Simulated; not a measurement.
## Si$_{2}$H$_{4}$ClF$_{3}$: molecular dynamics (part 1 of 5)

System: Si$_{2}$H$_{4}$ClF$_{3}$.
Method: RKS r2SCAN-D4/def2-SVP.

It belongs to a series of runs on one base structure; here: dynamics from the highest image of the converged band. Figures and captions count atoms from 1; the log counts them from 0 in places.

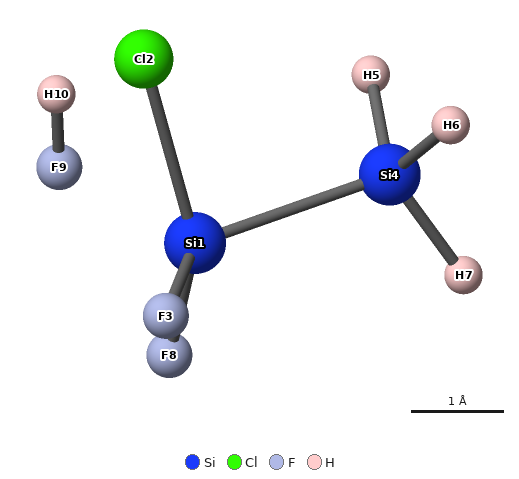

**Figure 1.** The starting structure (ball-and-stick view, seen at a tilt; atoms are numbered from 1 in the order of the input). Bond lengths as drawn: Cl–Si 2.31 Å, F–H 1.00 Å, F–Si 1.62 to 1.63 Å, H–Si 1.49 Å and Si–Si 2.33 Å.

Input file
```yaml
crystal:
  periodic: [false, false, false]
  atoms:
    - { symbol: Si, position_ang: [-0.165822, 0.049264, 0.053116] }
    - { symbol: Cl, position_ang: [-0.488476, 0.743439, 2.236321] }
    - { symbol: F, position_ang: [1.402301, -0.210566, 0.347499] }
    - { symbol: Si, position_ang: [-0.987625, 2.039866, -0.824235] }
    - { symbol: H, position_ang: [-2.432756, 2.085426, -0.452312] }
    - { symbol: H, position_ang: [-0.261541, 3.177439, -0.192936] }
    - { symbol: H, position_ang: [-0.846387, 2.069236, -2.308294] }
    - { symbol: F, position_ang: [-0.347119, -1.018416, -1.1645] }
    - { symbol: F, position_ang: [-1.595212, -1.137092, 0.857576] }
    - { symbol: H, position_ang: [-1.544663, -0.645995, 1.725863] }
basis:
  gaussian: { orbitals: def2-SVP }
hamiltonian:
  xc: r2scan
  dispersion: d4
md:
  timestep: 0.5
  n_steps: 200
  ensemble: nve
  temperature: 300.0
  initial_velocities: maxwell_boltzmann
  seed: 4793
```

Command:
```bash
dft run input.yaml --threads 4 --pin off --max-ram 5120MiB --backend cpu --events-out ev --progress --plain --runs-dir out
```

What the program printed
```
Engine: dft, aarch64-unknown-linux-gnu
Functional definition: r2SCAN
  parameter k0 = 0.174
  parameter k1 = 0.065
  parameter a1 = 4.9479
  exchange = r2scan_x(k0 = k0, k1 = k1, a1 = a1)
  correlation = r2scan_c
1263 factors; their error is unknown
mean field evaluation 1: about -36472.8392 eV, gradient 4.8e1 eV
mean field evaluation 2: about -36465.3031 eV, gradient 8.5e1 eV
mean field evaluation 4: about -36476.4869 eV, gradient 2.5e0 eV
mean field evaluation 8: about -36476.5038 eV, gradient 8.0e-2 eV
mean field evaluation 16: about -36476.4009 eV, gradient 3.0e-5 eV
mean field -36476.40088836 eV, -1340.4830080548 hartree, gradient 3.0e-5 eV, S^2 0.000000; 0 other end points of the search recorded, 0 dependent functions left out
the calculation of the forces begins
reference -36476.40089736 eV, -1340.4830083853 hartree; 38, 38 occupied and 78, 78 virtual orbitals, 1263 factors
md step     0: t =     0.00 fs  T =   300.0 K  F+E_penalty+E_count = -36476.46438140 eV  E_kin = 0.310224 eV  conserved = -36476.15415741 eV  (27 SCF iters)
these checks for a lower state are left out or cut short: starts, cluster_reference, orbital_swaps, neighbouring_geometries, increment
1263 factors; their error is unknown
mean field -36476.39646824 eV, -1340.4828456183 hartree, gradient 1.2e-5 eV, S^2 0.000000; 0 other end points of the search recorded, 0 dependent functions left out
the calculation of the forces begins
reference -36476.39647725 eV, -1340.4828459493 hartree; 38, 38 occupied and 78, 78 virtual orbitals, 1263 factors
md step     1: t =     0.50 fs  T =   295.8 K  F+E_penalty+E_count = -36476.45997355 eV  E_kin = 0.305882 eV  conserved = -36476.15409156 eV  (31 SCF iters)
[... from here on the SCF iterations and repeated set-up lines of each step are left out, up to the last step ...]
md step     2: t =     1.00 fs  T =   284.2 K  F+E_penalty+E_count = -36476.44780643 eV  E_kin = 0.293840 eV  conserved = -36476.15396670 eV  (31 SCF iters)
md step     3: t =     1.50 fs  T =   266.9 K  F+E_penalty+E_count = -36476.42977151 eV  E_kin = 0.275962 eV  conserved = -36476.15380911 eV  (31 SCF iters)
md step     4: t =     2.00 fs  T =   246.3 K  F+E_penalty+E_count = -36476.40829821 eV  E_kin = 0.254652 eV  conserved = -36476.15364576 eV  (31 SCF iters)
md step     5: t =     2.50 fs  T =   224.8 K  F+E_penalty+E_count = -36476.38593585 eV  E_kin = 0.232437 eV  conserved = -36476.15349891 eV  (31 SCF iters)
md step     6: t =     3.00 fs  T =   204.6 K  F+E_penalty+E_count = -36476.36500458 eV  E_kin = 0.211622 eV  conserved = -36476.15338292 eV  (32 SCF iters)
md step     7: t =     3.50 fs  T =   187.6 K  F+E_penalty+E_count = -36476.34734944 eV  E_kin = 0.194042 eV  conserved = -36476.15330713 eV  (32 SCF iters)
md step     8: t =     4.00 fs  T =   175.0 K  F+E_penalty+E_count = -36476.33418925 eV  E_kin = 0.180915 eV  conserved = -36476.15327444 eV  (32 SCF iters)
md step     9: t =     4.50 fs  T =   167.1 K  F+E_penalty+E_count = -36476.32605580 eV  E_kin = 0.172771 eV  conserved = -36476.15328447 eV  (31 SCF iters)
md step    10: t =     5.00 fs  T =   163.9 K  F+E_penalty+E_count = -36476.32279530 eV  E_kin = 0.169461 eV  conserved = -36476.15333432 eV  (31 SCF iters)
md step    11: t =     5.50 fs  T =   164.6 K  F+E_penalty+E_count = -36476.32361708 eV  E_kin = 0.170198 eV  conserved = -36476.15341869 eV  (31 SCF iters)
md step    12: t =     6.00 fs  T =   167.9 K  F+E_penalty+E_count = -36476.32718333 eV  E_kin = 0.173653 eV  conserved = -36476.15353028 eV  (31 SCF iters)
md step    13: t =     6.50 fs  T =   172.2 K  F+E_penalty+E_count = -36476.33174113 eV  E_kin = 0.178084 eV  conserved = -36476.15365708 eV  (31 SCF iters)
md step    14: t =     7.00 fs  T =   175.5 K  F+E_penalty+E_count = -36476.33531578 eV  E_kin = 0.181532 eV  conserved = -36476.15378396 eV  (31 SCF iters)
md step    15: t =     7.50 fs  T =   176.1 K  F+E_penalty+E_count = -36476.33596669 eV  E_kin = 0.182076 eV  conserved = -36476.15389054 eV  (31 SCF iters)
md step    16: t =     8.00 fs  T =   172.3 K  F+E_penalty+E_count = -36476.33210808 eV  E_kin = 0.178154 eV  conserved = -36476.15395373 eV  (31 SCF iters)
md step    17: t =     8.50 fs  T =   163.3 K  F+E_penalty+E_count = -36476.32286313 eV  E_kin = 0.168909 eV  conserved = -36476.15395376 eV  (28 SCF iters)
md step    18: t =     9.00 fs  T =   149.4 K  F+E_penalty+E_count = -36476.30838183 eV  E_kin = 0.154506 eV  conserved = -36476.15387613 eV  (31 SCF iters)
md step    19: t =     9.50 fs  T =   131.8 K  F+E_penalty+E_count = -36476.29003426 eV  E_kin = 0.136311 eV  conserved = -36476.15372280 eV  (31 SCF iters)
md step    20: t =    10.00 fs  T =   113.0 K  F+E_penalty+E_count = -36476.27035172 eV  E_kin = 0.116834 eV  conserved = -36476.15351746 eV  (32 SCF iters)
md step    21: t =    10.50 fs  T =    96.1 K  F+E_penalty+E_count = -36476.25264031 eV  E_kin = 0.099336 eV  conserved = -36476.15330388 eV  (31 SCF iters)
md step    22: t =    11.00 fs  T =    84.3 K  F+E_penalty+E_count = -36476.24028979 eV  E_kin = 0.087153 eV  conserved = -36476.15313689 eV  (32 SCF iters)
md step    23: t =    11.50 fs  T =    80.1 K  F+E_penalty+E_count = -36476.23592954 eV  E_kin = 0.082865 eV  conserved = -36476.15306451 eV  (31 SCF iters)
md step    24: t =    12.00 fs  T =    84.7 K  F+E_penalty+E_count = -36476.24069407 eV  E_kin = 0.087584 eV  conserved = -36476.15311044 eV  (31 SCF iters)
md step    25: t =    12.50 fs  T =    97.3 K  F+E_penalty+E_count = -36476.25386378 eV  E_kin = 0.100600 eV  conserved = -36476.15326390 eV  (32 SCF iters)
md step    26: t =    13.00 fs  T =   115.6 K  F+E_penalty+E_count = -36476.27302969 eV  E_kin = 0.119546 eV  conserved = -36476.15348354 eV  (31 SCF iters)
md step    27: t =    13.50 fs  T =   136.4 K  F+E_penalty+E_count = -36476.29472351 eV  E_kin = 0.141010 eV  conserved = -36476.15371321 eV  (32 SCF iters)
md step    28: t =    14.00 fs  T =   156.1 K  F+E_penalty+E_count = -36476.31527888 eV  E_kin = 0.161377 eV  conserved = -36476.15390139 eV  (32 SCF iters)
md step    29: t =    14.50 fs  T =   171.8 K  F+E_penalty+E_count = -36476.33163238 eV  E_kin = 0.177617 eV  conserved = -36476.15401552 eV  (32 SCF iters)
md step    30: t =    15.00 fs  T =   181.6 K  F+E_penalty+E_count = -36476.34184434 eV  E_kin = 0.187798 eV  conserved = -36476.15404655 eV  (32 SCF iters)
md step    31: t =    15.50 fs  T =   185.0 K  F+E_penalty+E_count = -36476.34526474 eV  E_kin = 0.191259 eV  conserved = -36476.15400544 eV  (32 SCF iters)
md step    32: t =    16.00 fs  T =   182.3 K  F+E_penalty+E_count = -36476.34239446 eV  E_kin = 0.188481 eV  conserved = -36476.15391341 eV  (32 SCF iters)
md step    33: t =    16.50 fs  T =   174.8 K  F+E_penalty+E_count = -36476.33457125 eV  E_kin = 0.180778 eV  conserved = -36476.15379278 eV  (31 SCF iters)
md step    34: t =    17.00 fs  T =   164.4 K  F+E_penalty+E_count = -36476.32361966 eV  E_kin = 0.169956 eV  conserved = -36476.15366318 eV  (32 SCF iters)
md step    35: t =    17.50 fs  T =   152.8 K  F+E_penalty+E_count = -36476.31154121 eV  E_kin = 0.158001 eV  conserved = -36476.15354034 eV  (29 SCF iters)
md step    36: t =    18.00 fs  T =   142.0 K  F+E_penalty+E_count = -36476.30026862 eV  E_kin = 0.146835 eV  conserved = -36476.15343407 eV  (31 SCF iters)
md step    37: t =    18.50 fs  T =   133.6 K  F+E_penalty+E_count = -36476.29148763 eV  E_kin = 0.138135 eV  conserved = -36476.15335299 eV  (32 SCF iters)
md step    38: t =    19.00 fs  T =   128.8 K  F+E_penalty+E_count = -36476.28649429 eV  E_kin = 0.133191 eV  conserved = -36476.15330323 eV  (32 SCF iters)
md step    39: t =    19.50 fs  T =   128.4 K  F+E_penalty+E_count = -36476.28608173 eV  E_kin = 0.132791 eV  conserved = -36476.15329111 eV  (32 SCF iters)
md step    40: t =    20.00 fs  T =   132.6 K  F+E_penalty+E_count = -36476.29044273 eV  E_kin = 0.137123 eV  conserved = -36476.15331997 eV  (31 SCF iters)
md step    41: t =    20.50 fs  T =   140.9 K  F+E_penalty+E_count = -36476.29910814 eV  E_kin = 0.145716 eV  conserved = -36476.15339186 eV  (31 SCF iters)
md step    42: t =    21.00 fs  T =   152.2 K  F+E_penalty+E_count = -36476.31093004 eV  E_kin = 0.157427 eV  conserved = -36476.15350308 eV  (32 SCF iters)
md step    43: t =    21.50 fs  T =   164.9 K  F+E_penalty+E_count = -36476.32414550 eV  E_kin = 0.170501 eV  conserved = -36476.15364403 eV  (31 SCF iters)
md step    44: t =    22.00 fs  T =   176.7 K  F+E_penalty+E_count = -36476.33654045 eV  E_kin = 0.182743 eV  conserved = -36476.15379766 eV  (31 SCF iters)
md step    45: t =    22.50 fs  T =   185.5 K  F+E_penalty+E_count = -36476.34573166 eV  E_kin = 0.191793 eV  conserved = -36476.15393888 eV  (32 SCF iters)
md step    46: t =    23.00 fs  T =   189.1 K  F+E_penalty+E_count = -36476.34956471 eV  E_kin = 0.195526 eV  conserved = -36476.15403917 eV  (31 SCF iters)
md step    47: t =    23.50 fs  T =   186.2 K  F+E_penalty+E_count = -36476.34657397 eV  E_kin = 0.192505 eV  conserved = -36476.15406863 eV  (32 SCF iters)
md step    48: t =    24.00 fs  T =   176.4 K  F+E_penalty+E_count = -36476.33643062 eV  E_kin = 0.182423 eV  conserved = -36476.15400774 eV  (31 SCF iters)
md step    49: t =    24.50 fs  T =   160.9 K  F+E_penalty+E_count = -36476.32023694 eV  E_kin = 0.166383 eV  conserved = -36476.15385357 eV  (31 SCF iters)
md step    50: t =    25.00 fs  T =   142.1 K  F+E_penalty+E_count = -36476.30052927 eV  E_kin = 0.146897 eV  conserved = -36476.15363179 eV  (31 SCF iters)
md step    51: t =    25.50 fs  T =   123.3 K  F+E_penalty+E_count = -36476.28087146 eV  E_kin = 0.127481 eV  conserved = -36476.15339058 eV  (31 SCF iters)
md step    52: t =    26.00 fs  T =   108.2 K  F+E_penalty+E_count = -36476.26509041 eV  E_kin = 0.111900 eV  conserved = -36476.15319047 eV  (32 SCF iters)
md step    53: t =    26.50 fs  T =    99.9 K  F+E_penalty+E_count = -36476.25633850 eV  E_kin = 0.103254 eV  conserved = -36476.15308457 eV  (31 SCF iters)
md step    54: t =    27.00 fs  T =    99.8 K  F+E_penalty+E_count = -36476.25628085 eV  E_kin = 0.103181 eV  conserved = -36476.15309960 eV  (28 SCF iters)
md step    55: t =    27.50 fs  T =   107.8 K  F+E_penalty+E_count = -36476.26468848 eV  E_kin = 0.111462 eV  conserved = -36476.15322655 eV  (31 SCF iters)
md step    56: t =    28.00 fs  T =   122.0 K  F+E_penalty+E_count = -36476.27957600 eV  E_kin = 0.126150 eV  conserved = -36476.15342558 eV  (32 SCF iters)
md step    57: t =    28.50 fs  T =   139.4 K  F+E_penalty+E_count = -36476.29781175 eV  E_kin = 0.144170 eV  conserved = -36476.15364132 eV  (32 SCF iters)
md step    58: t =    29.00 fs  T =   156.8 K  F+E_penalty+E_count = -36476.31596388 eV  E_kin = 0.162141 eV  conserved = -36476.15382300 eV  (32 SCF iters)
md step    59: t =    29.50 fs  T =   171.3 K  F+E_penalty+E_count = -36476.33109187 eV  E_kin = 0.177154 eV  conserved = -36476.15393739 eV  (31 SCF iters)
md step    60: t =    30.00 fs  T =   181.1 K  F+E_penalty+E_count = -36476.34127347 eV  E_kin = 0.187299 eV  conserved = -36476.15397434 eV  (31 SCF iters)
md step    61: t =    30.50 fs  T =   185.5 K  F+E_penalty+E_count = -36476.34578463 eV  E_kin = 0.191842 eV  conserved = -36476.15394246 eV  (32 SCF iters)
md step    62: t =    31.00 fs  T =   184.8 K  F+E_penalty+E_count = -36476.34498333 eV  E_kin = 0.191120 eV  conserved = -36476.15386382 eV  (32 SCF iters)
md step    63: t =    31.50 fs  T =   180.1 K  F+E_penalty+E_count = -36476.34000352 eV  E_kin = 0.186245 eV  conserved = -36476.15375848 eV  (32 SCF iters)
md step    64: t =    32.00 fs  T =   172.9 K  F+E_penalty+E_count = -36476.33242211 eV  E_kin = 0.178777 eV  conserved = -36476.15364538 eV  (32 SCF iters)
md step    65: t =    32.50 fs  T =   164.8 K  F+E_penalty+E_count = -36476.32397313 eV  E_kin = 0.170436 eV  conserved = -36476.15353718 eV  (32 SCF iters)
md step    66: t =    33.00 fs  T =   157.5 K  F+E_penalty+E_count = -36476.31635454 eV  E_kin = 0.162915 eV  conserved = -36476.15343954 eV  (32 SCF iters)
md step    67: t =    33.50 fs  T =   152.6 K  F+E_penalty+E_count = -36476.31111552 eV  E_kin = 0.157759 eV  conserved = -36476.15335688 eV  (32 SCF iters)
md step    68: t =    34.00 fs  T =   151.1 K  F+E_penalty+E_count = -36476.30956772 eV  E_kin = 0.156271 eV  conserved = -36476.15329713 eV  (32 SCF iters)
md step    69: t =    34.50 fs  T =   154.1 K  F+E_penalty+E_count = -36476.31265958 eV  E_kin = 0.159389 eV  conserved = -36476.15327077 eV  (32 SCF iters)
md step    70: t =    35.00 fs  T =   162.0 K  F+E_penalty+E_count = -36476.32079887 eV  E_kin = 0.167507 eV  conserved = -36476.15329144 eV  (32 SCF iters)
md step    71: t =    35.50 fs  T =   174.3 K  F+E_penalty+E_count = -36476.33365105 eV  E_kin = 0.180284 eV  conserved = -36476.15336674 eV  (31 SCF iters)
md step    72: t =    36.00 fs  T =   190.0 K  F+E_penalty+E_count = -36476.35001962 eV  E_kin = 0.196525 eV  conserved = -36476.15349419 eV  (28 SCF iters)
md step    73: t =    36.50 fs  T =   207.2 K  F+E_penalty+E_count = -36476.36789757 eV  E_kin = 0.214240 eV  conserved = -36476.15365750 eV  (32 SCF iters)
md step    74: t =    37.00 fs  T =   223.3 K  F+E_penalty+E_count = -36476.38473211 eV  E_kin = 0.230902 eV  conserved = -36476.15382999 eV  (32 SCF iters)
md step    75: t =    37.50 fs  T =   235.8 K  F+E_penalty+E_count = -36476.39785134 eV  E_kin = 0.243871 eV  conserved = -36476.15398007 eV  (31 SCF iters)
md step    76: t =    38.00 fs  T =   242.6 K  F+E_penalty+E_count = -36476.40495581 eV  E_kin = 0.250875 eV  conserved = -36476.15408087 eV  (31 SCF iters)
md step    77: t =    38.50 fs  T =   242.2 K  F+E_penalty+E_count = -36476.40455951 eV  E_kin = 0.250449 eV  conserved = -36476.15411016 eV  (32 SCF iters)
md step    78: t =    39.00 fs  T =   234.3 K  F+E_penalty+E_count = -36476.39632346 eV  E_kin = 0.242266 eV  conserved = -36476.15405750 eV  (32 SCF iters)
md step    79: t =    39.50 fs  T =   219.8 K  F+E_penalty+E_count = -36476.38121561 eV  E_kin = 0.227291 eV  conserved = -36476.15392449 eV  (32 SCF iters)
md step    80: t =    40.00 fs  T =   200.9 K  F+E_penalty+E_count = -36476.36145328 eV  E_kin = 0.207722 eV  conserved = -36476.15373121 eV  (32 SCF iters)
md step    81: t =    40.50 fs  T =   180.5 K  F+E_penalty+E_count = -36476.34016919 eV  E_kin = 0.186654 eV  conserved = -36476.15351499 eV  (32 SCF iters)
md step    82: t =    41.00 fs  T =   162.0 K  F+E_penalty+E_count = -36476.32081514 eV  E_kin = 0.167490 eV  conserved = -36476.15332506 eV  (31 SCF iters)
md step    83: t =    41.50 fs  T =   148.1 K  F+E_penalty+E_count = -36476.30639923 eV  E_kin = 0.153191 eV  conserved = -36476.15320808 eV  (31 SCF iters)
md step    84: t =    42.00 fs  T =   140.8 K  F+E_penalty+E_count = -36476.29876063 eV  E_kin = 0.145566 eV  conserved = -36476.15319484 eV  (31 SCF iters)
md step    85: t =    42.50 fs  T =   140.1 K  F+E_penalty+E_count = -36476.29811340 eV  E_kin = 0.144829 eV  conserved = -36476.15328481 eV  (31 SCF iters)
md step    86: t =    43.00 fs  T =   144.7 K  F+E_penalty+E_count = -36476.30305049 eV  E_kin = 0.149603 eV  conserved = -36476.15344796 eV  (32 SCF iters)
md step    87: t =    43.50 fs  T =   152.2 K  F+E_penalty+E_count = -36476.31100750 eV  E_kin = 0.157372 eV  conserved = -36476.15363539 eV  (32 SCF iters)
md step    88: t =    44.00 fs  T =   159.8 K  F+E_penalty+E_count = -36476.31900891 eV  E_kin = 0.165211 eV  conserved = -36476.15379809 eV  (31 SCF iters)
md step    89: t =    44.50 fs  T =   164.9 K  F+E_penalty+E_count = -36476.32441629 eV  E_kin = 0.170512 eV  conserved = -36476.15390433 eV  (32 SCF iters)
md step    90: t =    45.00 fs  T =   165.8 K  F+E_penalty+E_count = -36476.32543847 eV  E_kin = 0.171496 eV  conserved = -36476.15394285 eV  (29 SCF iters)
md step    91: t =    45.50 fs  T =   161.9 K  F+E_penalty+E_count = -36476.32132349 eV  E_kin = 0.167404 eV  conserved = -36476.15391992 eV  (32 SCF iters)
md step    92: t =    46.00 fs  T =   153.2 K  F+E_penalty+E_count = -36476.31228791 eV  E_kin = 0.158437 eV  conserved = -36476.15385082 eV  (32 SCF iters)
md step    93: t =    46.50 fs  T =   140.8 K  F+E_penalty+E_count = -36476.29931275 eV  E_kin = 0.145564 eV  conserved = -36476.15374832 eV  (32 SCF iters)
md step    94: t =    47.00 fs  T =   126.0 K  F+E_penalty+E_count = -36476.28392783 eV  E_kin = 0.130302 eV  conserved = -36476.15362604 eV  (32 SCF iters)
md step    95: t =    47.50 fs  T =   110.7 K  F+E_penalty+E_count = -36476.26800355 eV  E_kin = 0.114507 eV  conserved = -36476.15349677 eV  (32 SCF iters)
md step    96: t =    48.00 fs  T =    96.9 K  F+E_penalty+E_count = -36476.25354648 eV  E_kin = 0.100172 eV  conserved = -36476.15337430 eV  (33 SCF iters)
md step    97: t =    48.50 fs  T =    86.3 K  F+E_penalty+E_count = -36476.24247646 eV  E_kin = 0.089203 eV  conserved = -36476.15327307 eV  (33 SCF iters)
md step    98: t =    49.00 fs  T =    80.4 K  F+E_penalty+E_count = -36476.23639215 eV  E_kin = 0.083186 eV  conserved = -36476.15320644 eV  (33 SCF iters)
md step    99: t =    49.50 fs  T =    80.4 K  F+E_penalty+E_count = -36476.23635094 eV  E_kin = 0.083166 eV  conserved = -36476.15318465 eV  (32 SCF iters)
md step   100: t =    50.00 fs  T =    86.5 K  F+E_penalty+E_count = -36476.24269702 eV  E_kin = 0.089483 eV  conserved = -36476.15321383 eV  (31 SCF iters)
md step   101: t =    50.50 fs  T =    98.3 K  F+E_penalty+E_count = -36476.25496476 eV  E_kin = 0.101670 eV  conserved = -36476.15329427 eV  (31 SCF iters)
md step   102: t =    51.00 fs  T =   114.6 K  F+E_penalty+E_count = -36476.27188027 eV  E_kin = 0.118462 eV  conserved = -36476.15341835 eV  (32 SCF iters)
md step   103: t =    51.50 fs  T =   133.4 K  F+E_penalty+E_count = -36476.29147994 eV  E_kin = 0.137908 eV  conserved = -36476.15357231 eV  (31 SCF iters)
md step   104: t =    52.00 fs  T =   152.4 K  F+E_penalty+E_count = -36476.31134514 eV  E_kin = 0.157610 eV  conserved = -36476.15373504 eV  (32 SCF iters)
md step   105: t =    52.50 fs  T =   169.3 K  F+E_penalty+E_count = -36476.32894791 eV  E_kin = 0.175068 eV  conserved = -36476.15387997 eV  (32 SCF iters)
md step   106: t =    53.00 fs  T =   181.9 K  F+E_penalty+E_count = -36476.34207097 eV  E_kin = 0.188090 eV  conserved = -36476.15398067 eV  (31 SCF iters)
md step   107: t =    53.50 fs  T =   188.8 K  F+E_penalty+E_count = -36476.34922684 eV  E_kin = 0.195212 eV  conserved = -36476.15401478 eV  (32 SCF iters)
md step   108: t =    54.00 fs  T =   189.6 K  F+E_penalty+E_count = -36476.34999053 eV  E_kin = 0.196018 eV  conserved = -36476.15397281 eV  (31 SCF iters)
md step   109: t =    54.50 fs  T =   185.0 K  F+E_penalty+E_count = -36476.34514230 eV  E_kin = 0.191283 eV  conserved = -36476.15385965 eV  (29 SCF iters)
md step   110: t =    55.00 fs  T =   176.8 K  F+E_penalty+E_count = -36476.33656563 eV  E_kin = 0.182868 eV  conserved = -36476.15369748 eV  (32 SCF iters)
md step   111: t =    55.50 fs  T =   167.7 K  F+E_penalty+E_count = -36476.32688871 eV  E_kin = 0.173368 eV  conserved = -36476.15352055 eV  (31 SCF iters)
```

Run time: the r2SCAN-D4/def2-SVP dynamics run behind this (10 atoms in its input) took 11 min of wall time on 4 threads of Arm Neoverse V1, with a peak memory of 0.19 GiB. The host was shared, so the time is rough. The program was a development build.
